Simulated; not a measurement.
# Phonons of ZrCuPt in the AlB2 type

The plan: relax ZrCuPt in the AlB2 type, check its phonons, and, if the lattice is stable, compute its Eliashberg function and ρ(T).

Program: an electronic-structure code. Level of theory: DFT PBE, scalar-relativistic, plane waves, PAW; PAW set soft_1. Results are calculated unless marked as measured.

The structure was built from a prototype and need not be the compound's stable phase.

## 1. The structure

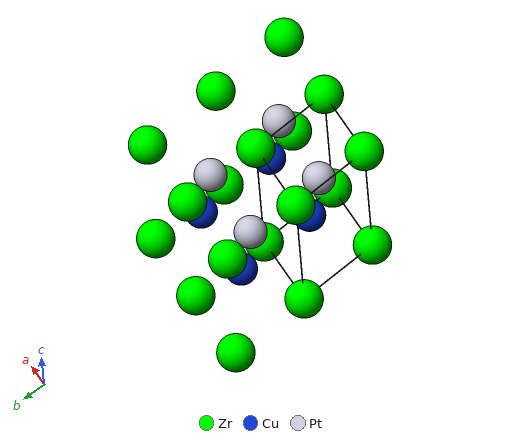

The cell as given, from a free direction (zirconium green, copper blue, platinum light grey). 2×2×1 cells are drawn. Some periodic images of atoms are drawn too.

Structure file:

```cif
data_structure
_symmetry_space_group_name_H-M 'P 1'
_symmetry_Int_Tables_number 1
_cell_length_a 3.8043
_cell_length_b 3.8043
_cell_length_c 3.9945
_cell_angle_alpha 90.000
_cell_angle_beta 90.000
_cell_angle_gamma 120.000
_cell_volume 50.07
loop_
_atom_site_label
_atom_site_type_symbol
_atom_site_fract_x
_atom_site_fract_y
_atom_site_fract_z
_atom_site_occupancy
Zr1 Zr 0.00000 0.00000 0.00000 1
Cu2 Cu 0.33333 0.66667 0.50000 1
Pt3 Pt 0.66667 0.33333 0.50000 1
```

## 2. Rough relaxation

Large forces or a large pressure at the start call for a first relaxation with loose thresholds.

File input.yaml:

```yaml
crystal:
  lattice:
    - [3.80428, 0.0, 0.0]
    - [-1.90214, 3.2946, 0.0]
    - [0.0, 0.0, 3.99449]
  atoms:
    - { symbol: Zr, position: [0.0, 0.0, 0.0] }
    - { symbol: Cu, position: [0.33333333, 0.66666667, 0.5] }
    - { symbol: Pt, position: [0.66666667, 0.33333333, 0.5] }
kpoints:
  mp_grid: { grid: [6, 6, 6] }
hamiltonian:
  xc: pbe
  pseudopotentials: { kind: paw, paw: { folder: soft_1 } }
scf:
  occupations: { method: gaussian, width: 0.1 }
output:
  forces: true
  stress: true
  eigenvalues: true
relax:
  adjacent_minimum: "off"
  f_tol: 0.05
  max_steps: 80
  cell: { stress_tol: 0.5 }
```

Run with:

```console
dft run input.yaml --threads 4 --pin off --max-ram 12288MiB --backend cpu --events-out ev --progress --plain --runs-dir out
```

Numbers of over 12 decimals in the logs are rounded to 6 here.

Output:

```text
The last accepted step is kept in <dir> (removed where the run ends without a failure and the disk answers)
Engine: dft, aarch64-unknown-linux-gnu
Pseudopotentials: kind: paw
Pseudopotential: Zr, paw, valence charge 12, recommended cutoff 420 eV (normal), soft_1/Zr.paw
Pseudopotential: Cu, paw, valence charge 19, recommended cutoff 420 eV (normal), soft_1/Cu.paw
Pseudopotential: Pt, paw, valence charge 18, recommended cutoff 420 eV (normal), soft_1/Pt.paw
Functional definition: PBE
  parameter kappa = 0.804
  parameter beta = 0.066725
  exchange = pbe_x(kappa = kappa, mu = beta*pi^2/3)
  correlation = pbe_c(beta = beta)
Crystal: 3 atoms, lattice volume = 50.065 Å³
Basis set: ecut = 420 eV, 985 PW (Γ), exchange–correlation on 54×54×54 points (8 copies of the dense FFT grid, shifted against one another)
Bands: 30, of which v1, the nominal top of the filled ones, is band 25 counted from 1 (24 counted from 0)
Symmetry: 12 space group operations
Space group: P-6m2 (ITA 187), of the structure as read, at distance tolerance 3.7e-5 Å
k-points: 28 of 216 (time reversal used)
Non-local potential: Zr, projectors of the file, l = 0: 3, l = 1: 2, l = 2: 2, l = 3: 1
Non-local potential: Cu, projectors of the file, l = 0: 3, l = 1: 2, l = 2: 3, l = 3: 1
Non-local potential: Pt, projectors of the file, l = 0: 3, l = 1: 2, l = 2: 2, l = 3: 1
PAW form: soft (Blöchl's): semilocal exchange-correlation on the pseudo side does not see the compensation charge
PAW one-centre angular grid: Zr, 590 points (default); XC on 64 Gauss nodes
PAW one-centre angular grid: Cu, 590 points (default); XC on 64 Gauss nodes
PAW one-centre angular grid: Pt, 590 points (default); XC on 64 Gauss nodes
Initial density: superposition of atomic densities (chi_scale 0.1, normalization cell, long waves kept (reshape's long-wave potential 0.00 eV rms))
Initial wavefunctions: pseudopotential atomic-orbital guess
Functional: x = pbe(κ = 0.804, μ = 0.219515), c = pbe(β = 0.066725)
SCF iter   1: F=—  HF=-23340.967697 eV  |F-HF|=—  |Δ(HF+E_count)|=         —  Δρ=3.64e-1  dr2=8.20e1  ethr=3.10e-3  ⟨swp⟩=4.6  Hψ=2817  notcnv=0
preconditioner: auto → Kerker (q_TF=auto, 2.719 Å⁻¹)  [metal: Δε(μ)=0.007 eV  Ē_g=5.057 eV  σ=0.100 eV  W_gap=0.04  n_scr=20 (ndim 8)  ℏωp=26.2 eV  f_vac=0.000  D(μ)=4.50/eV (n_scr^D=58)]
SCF iter   2: F=—  HF=-23335.476291 eV  |F-HF|=—  |Δ(HF+E_count)|=    5.49e0  Δρ=1.53e-1  dr2=1.96e1  ethr=3.10e-3  ⟨swp⟩=2.0  Hψ=1866  notcnv=0  defer=7
SCF iter   3: F=—  HF=-23333.731281 eV  |F-HF|=—  |Δ(HF+E_count)|=    1.75e0  Δρ=4.70e-2  dr2=1.76e0  ethr=3.10e-3  ⟨swp⟩=2.3  Hψ=1463  notcnv=0  defer=11
SCF iter   4: F=—  HF=-23333.599113 eV  |F-HF|=—  |Δ(HF+E_count)|=   1.32e-1  Δρ=1.43e-2  dr2=2.30e-1  ethr=3.10e-3  ⟨swp⟩=2.1  Hψ=1057  notcnv=0  defer=10
SCF iter   5: F=—  HF=-23333.569431 eV  |F-HF|=—  |Δ(HF+E_count)|=   2.97e-2  Δρ=9.95e-3  dr2=4.37e-2  ethr=4.69e-4  ⟨swp⟩=2.2  Hψ=1185  notcnv=0  defer=13
SCF iter   6: F=—  HF=-23333.563994 eV  |F-HF|=—  |Δ(HF+E_count)|=   5.44e-3  Δρ=3.20e-3  dr2=5.95e-3  ethr=8.92e-5  ⟨swp⟩=2.0  Hψ=1055  notcnv=0  defer=13
SCF iter   7: F=—  HF=-23333.563472 eV  |F-HF|=—  |Δ(HF+E_count)|=   5.22e-4  Δρ=1.67e-3  dr2=9.02e-4  ethr=1.21e-5  ⟨swp⟩=2.1  Hψ=1192  notcnv=0  defer=12
SCF iter   8: F=—  HF=-23333.563471 eV  |F-HF|=—  |Δ(HF+E_count)|=   9.31e-7  Δρ=5.45e-4  dr2=8.71e-5  ethr=1.84e-6  ⟨swp⟩=2.7  Hψ=1349  notcnv=0  defer=12
SCF iter   9: F=—  HF=-23333.563478 eV  |F-HF|=—  |Δ(HF+E_count)|=   6.95e-6  Δρ=7.96e-5  dr2=4.65e-6  ethr=1.78e-7  ⟨swp⟩=2.4  Hψ=1287  notcnv=0  defer=12
SCF iter  10: F=—  HF=-23333.563498 eV  |F-HF|=—  |Δ(HF+E_count)|=   1.97e-5  Δρ=2.20e-5  dr2=2.85e-7  ethr=9.48e-9  ⟨swp⟩=1.6  Hψ=909  notcnv=0  defer=12
SCF iter  11: F=-23333.563498 eV  HF=-23333.563498 eV  |F-HF|=6.20e-9  |Δ(HF+E_count)|=   3.52e-8  Δρ=4.60e-6  dr2=1.50e-8  ethr=2.04e-10  ⟨swp⟩=6.4  Hψ=3066  notcnv=0
SCF 1 converged in 11 iterations: F = -23333.563498 eV  dr2 = 1.50e-8
  greatest PAW one-centre occupation: 1.000 electrons in one spin orbital (limit 2), on the Pt atom at site 2 (counted from 0), in its partial waves of l = 0
relax step   1: F+E_penalty+E_count = -23333.56349778 eV  Δ(F+E_penalty+E_count) = +0.000e0 eV  max|allowed force component| = 9.329e-17 eV/Å  Δτ_max = 0.0000 Å  P = +24.644 GPa  Ω = 50.065 Å³  (11 SCF iters, dr2 threshold 1.00e-7 eV, accepted)
Crystal: 3 atoms, lattice volume = 53.956 Å³
Basis set: ecut = 420 eV, 1057 PW (Γ), exchange–correlation on 54×54×54 points (8 copies of the dense FFT grid, shifted against one another)
Initial density: handed on by an earlier stage of this run
Initial wavefunctions: those handed on with the density
iter 1 solved again at ethr=1.12e-3 eV; its pass at ethr=3.10e-3 eV (dr2=5.48e-1 eV) is discarded
SCF iter   1: F=—  HF=-23334.520498 eV  |F-HF|=—  |Δ(HF+E_count)|=         —  Δρ=2.72e-2  dr2=5.53e-1  ethr=1.12e-3  ⟨swp⟩=1.0  Hψ=4433  notcnv=0
preconditioner: auto → Kerker (q_TF=auto, 2.685 Å⁻¹)  [metal: Δε(μ)=0.054 eV  Ē_g=10.616 eV  σ=0.100 eV  W_gap=0.30  n_scr=20 (ndim 8)  ℏωp=28.1 eV  f_vac=0.000  D(μ)=4.15/eV (n_scr^D=58)]
SCF iter   2: F=—  HF=-23334.461475 eV  |F-HF|=—  |Δ(HF+E_count)|=   5.90e-2  Δρ=8.17e-3  dr2=9.12e-2  ethr=1.12e-3  ⟨swp⟩=2.0  Hψ=979  notcnv=0
SCF iter   3: F=—  HF=-23334.446061 eV  |F-HF|=—  |Δ(HF+E_count)|=   1.54e-2  Δρ=5.31e-3  dr2=2.45e-2  ethr=1.86e-4  ⟨swp⟩=2.2  Hψ=1262  notcnv=0  defer=1
SCF iter   4: F=—  HF=-23334.443485 eV  |F-HF|=—  |Δ(HF+E_count)|=   2.58e-3  Δρ=1.97e-3  dr2=1.24e-3  ethr=5.00e-5  ⟨swp⟩=1.8  Hψ=1002  notcnv=0  defer=1
SCF iter   5: F=—  HF=-23334.443443 eV  |F-HF|=—  |Δ(HF+E_count)|=   4.16e-5  Δρ=1.07e-3  dr2=3.15e-4  ethr=2.54e-6  ⟨swp⟩=2.0  Hψ=1200  notcnv=0  defer=1
SCF iter   6: F=—  HF=-23334.443534 eV  |F-HF|=—  |Δ(HF+E_count)|=   9.10e-5  Δρ=1.55e-4  dr2=8.20e-6  ethr=6.43e-7  ⟨swp⟩=2.0  Hψ=1115  notcnv=0  defer=1
SCF iter   7: F=—  HF=-23334.443529 eV  |F-HF|=—  |Δ(HF+E_count)|=   5.70e-6  Δρ=3.23e-5  dr2=7.10e-7  ethr=1.67e-8  ⟨swp⟩=2.0  Hψ=1211  notcnv=0  defer=1
SCF iter   8: F=-23334.443529 eV  HF=-23334.443529 eV  |F-HF|=1.66e-8  |Δ(HF+E_count)|=   1.41e-8  Δρ=1.14e-5  dr2=5.74e-8  ethr=6.12e-10  ⟨swp⟩=6.1  Hψ=3064  notcnv=0
SCF 2 converged in 8 iterations: F = -23334.443529 eV  dr2 = 5.74e-8
relax step   2: F+E_penalty+E_count = -23334.44352868 eV  Δ(F+E_penalty+E_count) = -8.800e-1 eV  max|allowed force component| = 9.560e-17 eV/Å  Δτ_max = 0.0000 Å  P = +4.852 GPa  Ω = 53.956 Å³  energy of the carried Pulay correction = -1.887e-3 eV  (8 SCF iters, dr2 threshold 3.00e-7 eV, accepted)
[...]
[... from here on, the SCF cycles and remarks between the steps are left out ...]
relax step   4: F+E_penalty+E_count = -23335.15710250 eV  Δ(F+E_penalty+E_count) = -2.916e-1 eV  max|allowed force component| = 1.974e-16 eV/Å  Δτ_max = 0.0000 Å  P = +0.867 GPa  Ω = 52.771 Å³  energy of the carried Pulay correction = -1.725e-3 eV  (7 SCF iters, dr2 threshold 3.00e-7 eV, accepted)
relax step   5: F+E_penalty+E_count = -23335.33963218 eV  Δ(F+E_penalty+E_count) = -1.825e-1 eV  max|allowed force component| = 6.785e-17 eV/Å  Δτ_max = 0.0000 Å  P = +0.921 GPa  Ω = 51.621 Å³  energy of the carried Pulay correction = -1.378e-3 eV  (7 SCF iters, dr2 threshold 3.00e-7 eV, accepted)
relax step   6: F+E_penalty+E_count = -23335.45549802 eV  Δ(F+E_penalty+E_count) = -1.159e-1 eV  max|allowed force component| = 6.168e-17 eV/Å  Δτ_max = 0.0000 Å  P = +1.040 GPa  Ω = 50.425 Å³  energy of the carried Pulay correction = -9.983e-4 eV  (8 SCF iters, dr2 threshold 3.00e-7 eV, accepted)
relax step   7: F+E_penalty+E_count = -23335.49471358 eV  Δ(F+E_penalty+E_count) = -3.922e-2 eV  max|allowed force component| = 1.850e-16 eV/Å  Δτ_max = 0.0000 Å  P = +0.431 GPa  Ω = 49.846 Å³  energy of the carried Pulay correction = -8.318e-4 eV  (8 SCF iters, dr2 threshold 3.00e-7 eV, accepted)
relax step   8: F+E_penalty+E_count = -23335.50686300 eV  Δ(F+E_penalty+E_count) = -1.215e-2 eV  max|allowed force component| = 1.881e-16 eV/Å  Δτ_max = 0.0000 Å  P = +3.747 GPa  Ω = 47.987 Å³  energy of the carried Pulay correction = -1.006e-4 eV  (7 SCF iters, dr2 threshold 3.00e-7 eV, accepted)
relax step   9: F+E_penalty+E_count = -23335.51571247 eV  Δ(F+E_penalty+E_count) = -8.849e-3 eV  max|allowed force component| = 6.168e-17 eV/Å  Δτ_max = 0.0000 Å  P = -2.103 GPa  Ω = 49.891 Å³  energy of the carried Pulay correction = -9.496e-4 eV  (8 SCF iters, dr2 threshold 3.00e-7 eV, accepted)
relax step  10: F+E_penalty+E_count = -23335.52183359 eV  Δ(F+E_penalty+E_count) = -6.121e-3 eV  max|allowed force component| = 9.252e-17 eV/Å  Δτ_max = 0.0000 Å  P = -0.031 GPa  Ω = 49.201 Å³  energy of the carried Pulay correction = -6.394e-4 eV  (7 SCF iters, dr2 threshold 3.00e-7 eV, accepted)
relax step  11: F+E_penalty+E_count = -23335.56223820 eV  Δ(F+E_penalty+E_count) = -4.040e-2 eV  max|allowed force component| = 9.252e-17 eV/Å  Δτ_max = 0.0000 Å  P = +1.454 GPa  Ω = 49.201 Å³  stress off target by 2.39e0 GPa  SCF on the basis re-selected at this cell (its energy is not comparable with the rows above)  (8 SCF iters)
relax step  12: F+E_penalty+E_count = -23335.56987088 eV  Δ(F+E_penalty+E_count) = -7.633e-3 eV  max|allowed force component| = 1.295e-16 eV/Å  Δτ_max = 0.0000 Å  P = +0.372 GPa  Ω = 49.400 Å³  energy of the carried Pulay correction = -8.330e-5 eV  (6 SCF iters, dr2 threshold 3.00e-7 eV, accepted)
relax step  13: F+E_penalty+E_count = -23335.57028224 eV  Δ(F+E_penalty+E_count) = -4.114e-4 eV  max|allowed force component| = 1.480e-16 eV/Å  Δτ_max = 0.0000 Å  P = +0.006 GPa  Ω = 49.476 Å³  energy of the carried Pulay correction = -1.139e-4 eV  (6 SCF iters, dr2 threshold 3.00e-7 eV, accepted)
iter 1 solved again at ethr=3.78e-8 eV; its pass at ethr=3.10e-3 eV (dr2=1.85e-5 eV) is discarded
SCF iter   1: F=—  HF=-23335.570283 eV  |F-HF|=—  |Δ(HF+E_count)|=         —  Δρ=2.85e-4  dr2=9.19e-7  ethr=3.78e-8  ⟨swp⟩=3.0  Hψ=5180  notcnv=0
preconditioner: auto → none  [insulator: Δε(μ)=0.106 eV  Ē_g=10.714 eV  σ=0.100 eV  W_gap=0.52  n_scr=8 (ndim 8)  ℏωp=29.4 eV  f_vac=0.000  D(μ)=2.92/eV (n_scr^D=32)  ε∞_Penn≈8.5]
SCF iter   2: F=—  HF=-23335.570363 eV  |F-HF|=—  |Δ(HF+E_count)|=   8.01e-5  Δρ=1.43e-4  dr2=2.37e-7  ethr=1.88e-9  ⟨swp⟩=1.0  Hψ=840  notcnv=0
SCF iter   3: F=—  HF=-23335.570392 eV  |F-HF|=—  |Δ(HF+E_count)|=   2.89e-5  Δρ=1.01e-5  dr2=1.89e-8  ethr=4.84e-10  ⟨swp⟩=2.0  Hψ=1121  notcnv=0
iter 4 did not close the SCF: its close was put off for the readings that it lacked (scf_convergence_deferred on its scf_iter line)
SCF iter   4: F=-23335.570392 eV  HF=-23335.570392 eV  |F-HF|=3.67e-9  |Δ(HF+E_count)|=   3.70e-8  Δρ=1.84e-6  dr2=1.80e-10  ethr=3.87e-11  ⟨swp⟩=2.0  Hψ=1455  notcnv=0
iter 5 did not close the SCF: its close was put off for the readings that it lacked (scf_convergence_deferred on its scf_iter line)
SCF iter   5: F=-23335.570392 eV  HF=-23335.570392 eV  |F-HF|=1.46e-11  |Δ(HF+E_count)|=   3.74e-9  Δρ=2.13e-7  dr2=1.02e-11  ethr=1.00e-12  ⟨swp⟩=2.3  Hψ=1340  notcnv=0
SCF iter   6: F=-23335.570392 eV  HF=-23335.570392 eV  |F-HF|=0.00e0  |Δ(HF+E_count)|=  2.18e-11  Δρ=4.36e-8  dr2=2.96e-13  ethr=1.00e-12  ⟨swp⟩=1.0  Hψ=1792  notcnv=0
SCF 14 converged in 6 iterations: F = -23335.570392 eV  dr2 = 2.96e-13
relax step  14: F+E_penalty+E_count = -23335.57039175 eV  Δ(F+E_penalty+E_count) = -1.095e-4 eV  max|allowed force component| = 1.172e-16 eV/Å  Δτ_max = 0.0000 Å  P = +0.003 GPa  Ω = 49.476 Å³  stress off target by 9.23e-2 GPa  SCF on the basis re-selected at this cell (its energy is not comparable with the rows above)  (6 SCF iters)
basis re-selected at this cell: Δ(F+E_penalty+E_count) = -1.095e-4 eV, ΔP = -0.003 GPa vs the last step (what re-selecting the basis moved, of the pressure what is left beyond the Pulay correction that the steps carried, after the strain that the cell walked since its last selection, with what the two solves' SCF thresholds leave and, on support functions, any second-order correction that the steps lacked; it is no m [...]
SCF converged after 6 iterations
Free energy (F): -23335.570392 eV
Harris-Foulkes:  -23335.570392 eV  (|F-HF|=0.00e0)
Internal energy: -23335.555813 eV  (E = F + TS)
E sigma→0 (E₀):  -23335.563102 eV
Entropy (-TS):   -0.014579 eV (-4.860 meV/atom)
Fermi energy:    17.533032 eV
--- Per-component energies (eV) ---
  E_band       = -633.450110
  E_kinetic    = 1175.311918
  E_local      = -7402.132202  (includes V_loc(G=0)·N_el)
  E_nonlocal   = 1166.739768
  E_hartree    = 3063.075339
  E_xc         = -457.182160
  E_vxc        = -544.789994  (∫ρ·V_xc dr)
  E_paw        = -14263.047469  (= ΣΔE_a)
  E_vpaw       = -1154.732269  (= ΣTr[D̂ρ^β])
  E_aug_tail   = 0.001991  (compensation charges beyond the density's cutoff)
  E_ewald      = -6618.322997
  E_smearing   = -0.014579  (= −TS)
  E_closure    = 0.000000  (closes the sum)
  Σ components = -23335.570392   (vs F -23335.570392, Δ=0.00e0)
--- Forces (eV/Å), atoms counted from 1 ---
  atom   1  Zr     0.00000000     0.00000000    -0.00000000
  atom   2  Cu     0.00000000    -0.00000000    -0.00000000
  atom   3  Pt    -0.00000000    -0.00000000     0.00000000
  max |Σ_I F_I| component: 1.57e-16 eV/Å
--- Stress (GPa, compression-positive) ---
       -0.041104      -0.000000      -0.000000
       -0.000000      -0.041104       0.000000
       -0.000000       0.000000       0.092348
  P = ⅓ Tr σ = 0.0034 GPa (0.034 kbar)
--- Band table (eV; the first three rows and the last of 28) ---
  k-point 0: bands = [... 21 lower, 15.7657, 15.7657, 16.6987, 16.8125, 16.8125, 21.7985, 21.7985, 22.0735, ... 1 higher]
  k-point 1: bands = [... 21 lower, 15.4515, 15.4515, 17.7228, 17.8553, 17.8553, 20.7343, 20.7343, 22.2248, ... 1 higher]
  k-point 2: bands = [... 21 lower, 15.1610, 15.7352, 19.2556, 19.2556, 19.2793, 20.0160, 20.0160, 22.7685, ... 1 higher]
  k-point 27: bands = [... 21 lower, 16.3224, 16.3307, 17.6109, 17.8058, 18.1830, 19.6205, 22.0096, 22.2299, ... 1 higher]
--- Relaxed structure (12 steps of the walk, 12 accepted, 2 SCFs on fresh bases) ---
  F+E_penalty+E_count = -23335.57039175 eV   max|allowed force component| = 1.172e-16 eV/Å   (the final SCF, on the basis selected at the relaxed cell)
  cell:  # Å, volume = 49.4760 Å³
    - [4.468490, 0, 0.0]
    - [-2.234245, 3.869826, 0.0]
    - [0.0, 0.0, 2.861163]
  atoms:
    - { symbol: Zr, position: [0, 0, 0.0] }
    - { symbol: Cu, position: [0.333333, 0.666667, 0.5] }
    - { symbol: Pt, position: [0.666667, 0.333333, 0.5] }
```

Elapsed: 32 s, on 4 threads of Arm Neoverse N1, shared host; peak memory 0.41 GiB.

Step by step:

```
step  energy less that of the first step (eV)  largest force component (eV/Å)  pressure (GPa)  volume (Å³)
   1                                   0.0000                          0.0000           24.64        50.07
   2                                  -0.8800                          0.0000            4.85        53.96
   3                                  -1.3020                          0.0000            1.83        53.64
   4                                  -1.5936                          0.0000            0.87        52.77
   5                                  -1.7761                          0.0000            0.92        51.62
   6                                  -1.8920                          0.0000            1.04        50.43
   7                                  -1.9312                          0.0000            0.43        49.85
   8                                  -1.9434                          0.0000            3.75        47.99
   9                                  -1.9522                          0.0000           -2.10        49.89
  10                                  -1.9583                          0.0000           -0.03        49.20
 11*                                  -1.9987                          0.0000            1.45        49.20
  12                                  -2.0064                          0.0000            0.37        49.40
  13                                  -2.0068                          0.0000            0.01        49.48
 14*                                  -2.0069                          0.0000            0.00        49.48
```

Relaxation steps marked * repeat the geometry before them on a plane-wave basis chosen anew for their cell, so energy and pressure can jump there.

Forces are held to the 12 operations that the run works with; a distortion that breaks them can't arise in this run.

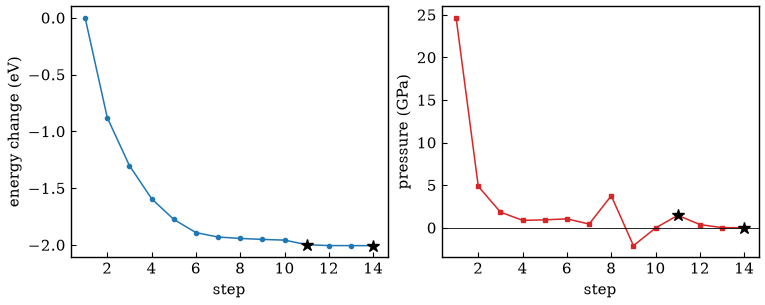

Energy and pressure along the relaxation. Stars mark steps on a basis chosen anew.

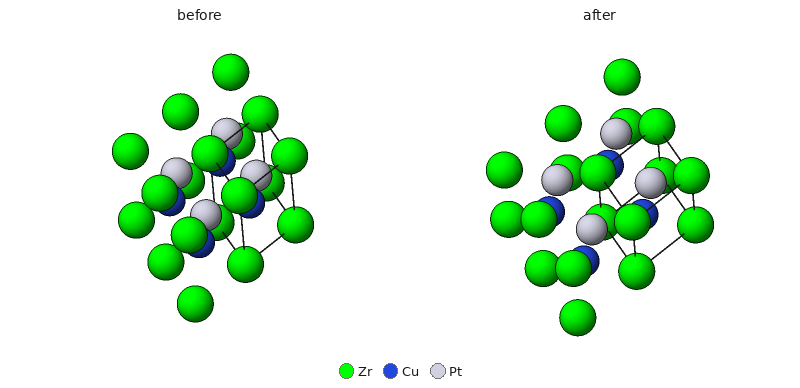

Before and after, at one scale.

```
     cell as run  before  after   change
           a (Å)   3.804  4.468  +17.5 %
           b (Å)   3.804  4.468  +17.5 %
           c (Å)   3.994  2.861  -28.4 %
volume (Å³/atom)   16.69  16.49   -1.2 %
```

The relaxed structure:

```xyz
3
Lattice="4.4685 0.0000 0.0000 -2.2342 3.8698 0.0000 0.0000 0.0000 2.8612" Properties=species:S:1:pos:R:3 pbc="T T T"
Zr    0.0000    0.0000    0.0000
Cu    0.0000    2.5799    1.4306
Pt    2.2342    1.2899    1.4306
```

This step gave:

| Item | Value |
| --- | --- |
| pressure | 0.003380 GPa |
| volume per atom | 16.49 Å³/atom |
| metallic on mesh | yes |
| gap on the k-mesh | 0 eV |

The largest force is now zero by symmetry and the largest stress component 0.092 GPa.

[end of part 1 of 3]

[Logs are printed without paths, hosts, clocks, repeated set-up lines and the standing remarks that a program may print on its own settings, such as how far it seeks lower states.]

[Hosts, paths, dates, database ids (printed as entryN), source tags and the programs' standing remarks are cut or masked in the printed files.]
